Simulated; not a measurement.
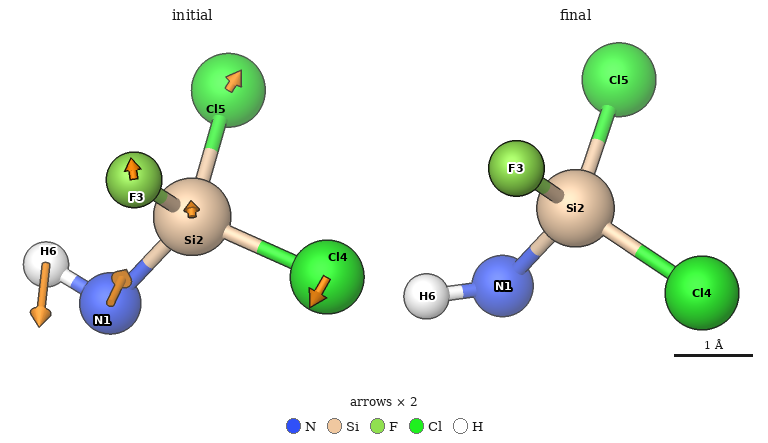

The structure of SiNHCl2F (multiplicity 2) (coarse preliminary run) before (left) and after (right) a relaxation, at one scale. The orange arrows give the displacements, 2 times their true length.

The picture is a ball-and-stick view, seen at a tilt.

The start comes from a force field.

The calculation used an electronic-structure code, UKS PBE-D4/def2-SVP.

Input
```yaml
crystal:
  periodic: [false, false, false]
  atoms:
    - {symbol: N, position_ang: [-0.409900, 0.108700, 1.386600]}
    - {symbol: Si, position_ang: [-0.031000, -0.175400, -0.288800]}
    - {symbol: F, position_ang: [1.243400, -1.100100, -0.323200]}
    - {symbol: Cl, position_ang: [-1.475100, -1.073300, -1.304400]}
    - {symbol: Cl, position_ang: [0.358100, 1.555500, -1.316000]}
    - {symbol: H, position_ang: [0.356500, 0.620600, 1.799700]}
basis:
  gaussian: {orbitals: def2-SVP}
magnetization: {spin_polarized: true, initial_magnetization: 1}
hamiltonian: {xc: pbe, dispersion: d4}
relax: {f_tol: 0.03, max_steps: 200}
```

### What changed between the two?

The largest move after the best rigid fit is that of H6, 0.51 Å. Largest moves by element: H 0.51 Å, N 0.39 Å, Cl 0.24 Å, F 0.15 Å, Si 0.12 Å. Among the contacts that change: Si2–Cl4 1.981 → 2.051 Å, Si2–F3 1.575 → 1.629 Å, N1–H6 1.010 → 1.040 Å. Among the angles between lasting bonds that change: N1–Si2–F3 107.0° → 115.9°, N1–Si2–Cl4 114.1° → 107.5°, Cl4–Si2–Cl5 105.3° → 111.3°. Among other motions, groups turn about N1–Si2 by about 60°. The energy falls by 0.189 eV in 12 accepted moves (15 points after the start). Largest force component: 1.7 eV/Å at the start, 0.016 eV/Å at the end. The line search rejected the trial steps at points 8, 10, 14 of the run, counted from 0. The forces were under the threshold at step 9 (counted from 0), but the run went on from there. The run took roughly 40 core-seconds on a shared host.
